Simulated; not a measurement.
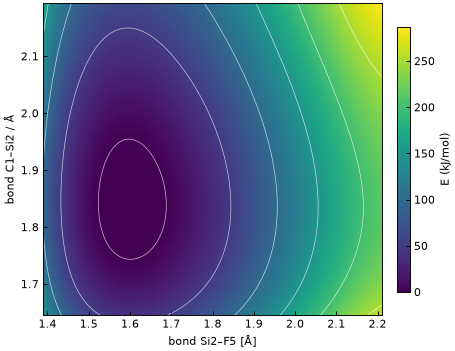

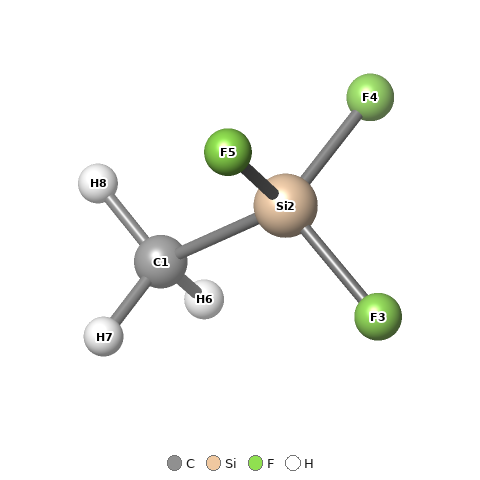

Energy landscape of CH3F3Si, SMILES C[Si](F)(F)F. 
- Two internal coordinates are moved rigidly from the geometry relaxed at PBE0-D4/def2-TZVP, all others fixed.
- First axis: bond Si2–F5. Second axis: bond C1–Si2.
- The scan uses a 5 × 5 grid.
- Points are written as (first, second).
- Energies: kJ/mol, counted from the lowest grid point.
- Method: RKS PBE-D4/def2-TZVPP.

The picture shows a smooth colour map with a few white contour lines. Between grid points the surface is interpolated. The second picture is the structure at the lowest point.

**Describe this landscape.**

The lowest grid point is at (1.525 Å, 1.868 Å). The bottom of the well lies between grid points, at about (1.600 Å, 1.839 Å), about 11 kJ/mol lower on the interpolated surface. It is the only kind of minimum in the scanned range. The highest grid point, (2.210 Å, 2.193 Å), lies 287 kJ/mol above the lowest. Round the minimum the two coordinates are nearly uncoupled.

Grid values (kJ/mol):

```csv
"bond C1–Si2 ↓, bond Si2–F5 →",1.389,1.525,1.723,1.954,2.210
2.193,167,71,83,173,287
2.022,120,23,34,124,239
1.868,98,0,10,99,214
1.735,112,13,21,109,224
1.645,152,51,58,145,259
```

Timing: 25 timed runs behind this (PBE-D4/def2-TZVPP; inputs of 8 atoms) took 1.3 to 3.4 s of wall time each (median 1.6 s), on 4 threads (processor not recorded). The program was a development build.
